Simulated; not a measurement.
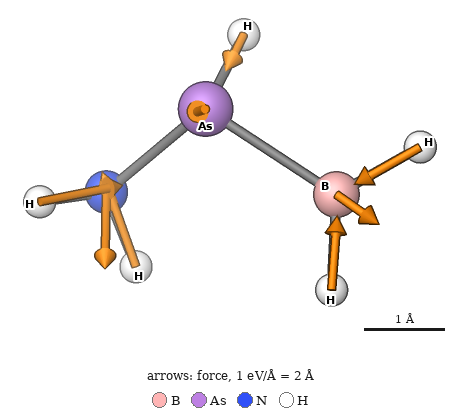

Starting geometry of BAsNH5 with the computed forces as orange arrows. A ball-and-stick model, seen at a tilt.

The start comes from PBE-D4/def2-SVP.

The calculation used RKS PBE0-D4/def2-TZVP.

Input file:
```yaml
crystal:
  periodic: [false, false, false]
  atoms:
    - {symbol: B, position_ang: [-0.917355, 0.664590, -0.956113]}
    - {symbol: As, position_ang: [0.714829, 0.651534, 0.157314]}
    - {symbol: N, position_ang: [0.895854, -1.061206, 0.913033]}
    - {symbol: H, position_ang: [-1.241958, -0.313818, -1.602377]}
    - {symbol: H, position_ang: [-1.480986, 1.728722, -1.121918]}
    - {symbol: H, position_ang: [0.191154, 1.427060, 1.372770]}
    - {symbol: H, position_ang: [1.783857, -1.467245, 0.591728]}
    - {symbol: H, position_ang: [0.146905, -1.686838, 0.589763]}
basis:
  gaussian: {orbitals: def2-TZVP}
hamiltonian: {xc: pbe0, dispersion: d4}
relax: {f_tol: 0.005, max_steps: 150}
```

Run as
```bash
dft run in.yaml --threads 2 --pin off --events-out ev --progress --plain --max-ram 4352MiB
```

Question: Is this structure relaxed? If not, where do the atoms go?

Answer: It isn't relaxed: the largest force vector, on N3, is 0.67 eV/Å. The final displacements follow the starting forces only in part (cosine between the two patterns 0.47). After 6 geometry steps the energy has fallen by 3.23 kJ/mol. Largest force component: 0.6 eV/Å at the start, 0.005 eV/Å at the end. The atom that moves furthest after the best rigid fit is H6 (0.054 Å). Largest moves by element: H 0.054 Å, N 0.042 Å, B 0.014 Å, As 0.010 Å. Among the contacts that change: As2–N3 1.881 → 1.855 Å, B1–H4 1.217 → 1.195 Å, B1–H5 1.216 → 1.194 Å, N3–H7 1.028 → 1.010 Å. Among the angles between lasting bonds that change: As2–N3–H8 111.0° → 113.0°.

The PBE0-D4/def2-TZVP relaxation behind this (8 atoms in its input) took 18 s of wall time on 2 threads of Arm Neoverse V2. The host was shared, so the time is rough. The program was a development build.
